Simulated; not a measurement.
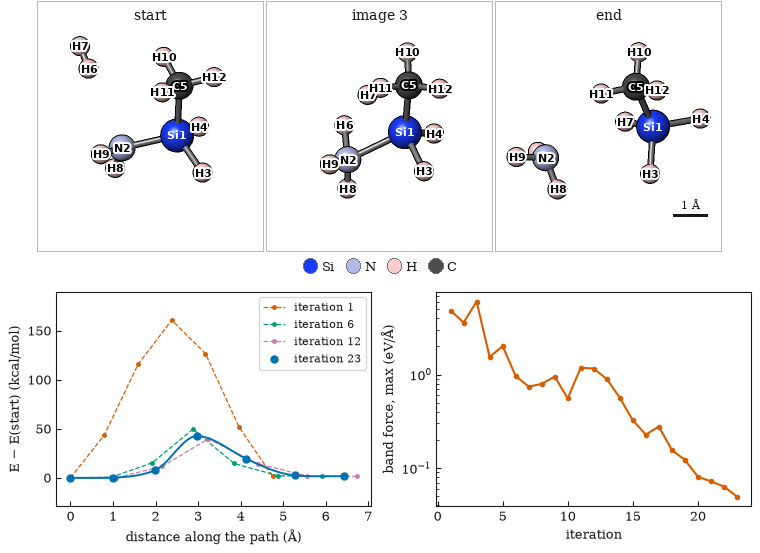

A nudged-elastic-band calculation for CH$_{9}$NSi, made up of CH₇NSi and H$_{2}$. Images are numbered from 0 (start) to 6 (end). The plot follows the band through its iterations. Style: ball-and-stick. Shown at a tilt.

These are results of an electronic-structure code, RKS PBE0-D4/def2-SVP, not measurements. Run with 5 movable images; climbing image.

Judge this run.

The run is converged, with reservations. The band converged in 23 iterations. The largest component of the band force went from 4.8 to 0.05 eV/Å. The climbing image converged on the top of the path. The largest force component is 0.52 eV/Å at the start and 0.30 eV/Å at the end; unless such forces sit on atoms held in place, that end is no minimum, and the barrier measured from it can be far off. The first iteration put the highest image at 160.8 kcal/mol. The energy climbs by 42.6 kcal/mol to image 3 and then falls by 41.0 kcal/mol, so the end point sits at +1.6 kcal/mol.

Limits of the set-up: the start holds two separate molecules, 2.7 Å apart at their closest, whose relative position is a soft coordinate.

Run time: the run behind this (12 atoms in its input) took 2 min on 4 threads of Arm Neoverse V2. The command was `dft run in.yaml --threads 4 --pin off --events-out ev --progress --plain --max-ram 9574MiB`. The host was shared, and the program was a development build.
